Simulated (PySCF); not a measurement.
## Run report: CH3F3Ge, NMR shielding calculation

The run: NMR shielding calculation of CH3F3Ge (trifluoromethylgermane), SMILES F[C](F)(F)[GeH3]. Method and program: GIAO KT2/pcSseg-1 NMR shielding, non-relativistic, gas phase (PySCF 2.14.0).

The geometry comes from this level: GFN2-xTB, MD frame at 2364 fs, 600 K. Figures and captions count atoms from 1; the log counts them from 0 in places.

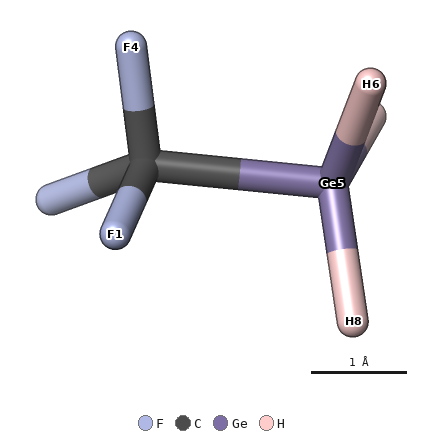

Figure 1. The structure (stick view, seen on its broad side; atoms are numbered from 1 in the order of the input). Sticks mark near contacts. Bond lengths as drawn: C–F 1.32 to 1.38 Å, C–Ge 1.97 Å and Ge–H 1.50 to 1.59 Å.

**Input**
```
{"job": {"kind": "nmr", "xc": "KT2", "basis": "pcSseg-1", "pop": false}, "charge": 0, "multiplicity": 1}
F     -0.580491    -0.239754    -0.517730
C     -1.204957    -0.455939     0.641343
F     -2.281780    -1.207910     0.226192
F     -0.332502    -1.187903     1.318087
Ge    -1.083093     1.301419     1.523267
H      0.409904     1.220351     2.051277
H     -1.919061     1.138595     2.805757
H     -1.371244     2.268424     0.412476
```

The first line tells a small driver script what to run in PySCF; the rest is the geometry in Å.

Machine: 1 CPU thread, shared host.

Run as:
```bash
OMP_NUM_THREADS=1 python <driver script> task.json out
```

**The program's output**
```
coarse grid: 35912 points
cycle   1  E = -2429.0607149264  dE =  2.060e-02  |g| = 1.120e+00  |ddm| = 2.525e+00
cycle   2  E = -2428.6332212547  dE =  4.275e-01  |g| = 1.991e+00  |ddm| = 1.455e+00
cycle   3  E = -2429.2168397002  dE = -5.836e-01  |g| = 1.647e-01  |ddm| = 1.052e+00
cycle   4  E = -2429.2202990911  dE = -3.459e-03  |g| = 9.060e-02  |ddm| = 1.504e-01
cycle   5  E = -2429.2214093982  dE = -1.110e-03  |g| = 2.177e-02  |ddm| = 6.713e-02
cycle   6  E = -2429.2214797081  dE = -7.031e-05  |g| = 7.513e-03  |ddm| = 1.546e-02
cycle   7  E = -2429.2214885477  dE = -8.840e-06  |g| = 9.461e-04  |ddm| = 6.356e-03
final grid: 75176 points
cycle   8  E = -2429.2215724827  dE =  7.258e-08  |g| = 1.385e-03  |ddm| = 2.436e-03
cycle   9  E = -2429.2215719579  dE =  5.248e-07  |g| = 2.379e-03  |ddm| = 2.699e-03
cycle  10  E = -2429.2215728213  dE = -8.634e-07  |g| = 2.097e-04  |ddm| = 1.471e-03
cycle  11  E = -2429.2215728310  dE = -9.712e-09  |g| = 7.870e-05  |ddm| = 2.433e-04
cycle  12  E = -2429.2215728318  dE = -7.408e-10  |g| = 8.856e-06  |ddm| = 4.089e-05
```

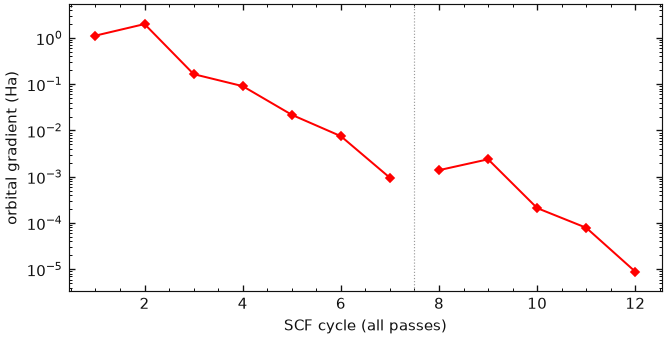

Figure 2. Convergence of the self-consistent field: orbital gradient against the SCF cycle. The dotted line marks the change from a coarse to the final integration grid. The first 7 cycles use a coarse grid, the final grid takes over at cycle 8, and the field converges after 12 cycles in all.

```
converged SCF energy = -2429.2215728318

GIAO shielding tensors (ppm)
atom      isotropic    diamagn.    paramagn.     s11        s22        s33       span
  0 F      201.735     480.711    -278.976    100.683    210.126    294.396    193.713
  1 C       46.075     243.832    -197.757     30.910     51.821     55.493     24.582
  2 F      203.753     475.138    -271.385     98.888    180.767    331.602    232.714
  3 F      200.763     478.230    -277.467     87.765    213.786    300.740    212.975
  4 Ge    1556.047    2760.497   -1204.450   1469.088   1533.047   1666.006    196.918
  5 H       26.060      27.299      -1.239     20.171     22.763     35.246     15.075
  6 H       26.499      26.261       0.238     20.665     22.171     36.662     15.997
  7 H       26.842      27.634      -0.792     20.337     22.726     37.464     17.126
```

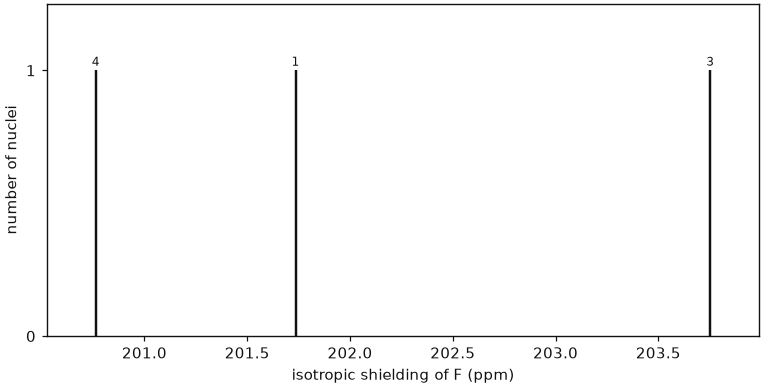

Figure 3. Isotropic shieldings of the fluorine nuclei in this fixed geometry, labelled by atom number; shielding grows to the right, so chemical shift grows to the left. The least shielded is F4 (200.8 ppm), the most shielded F3 (203.8 ppm).

**Key numbers**

| quantity | value |
| --- | --- |
| outcome | converged |
| total energy | −2429.221573 hartree |
| HOMO | −7.84 eV |
| LUMO | −1.07 eV |
| dipole moment | 2.46 D |
| isotropic shielding, F | 200.8 to 203.8 ppm |
| isotropic shielding, C | 46.1 ppm |
| isotropic shielding, Ge | 1556.0 ppm |
| isotropic shielding, H | 26.1 to 26.8 ppm |
| wall time | 8.3 s |
| peak memory | 0.56 GiB |

Spin–orbit coupling is left out, which matters for the heavy atoms.

Hardware used: one thread of Intel Xeon Platinum 8581C. The machine was shared with other jobs.
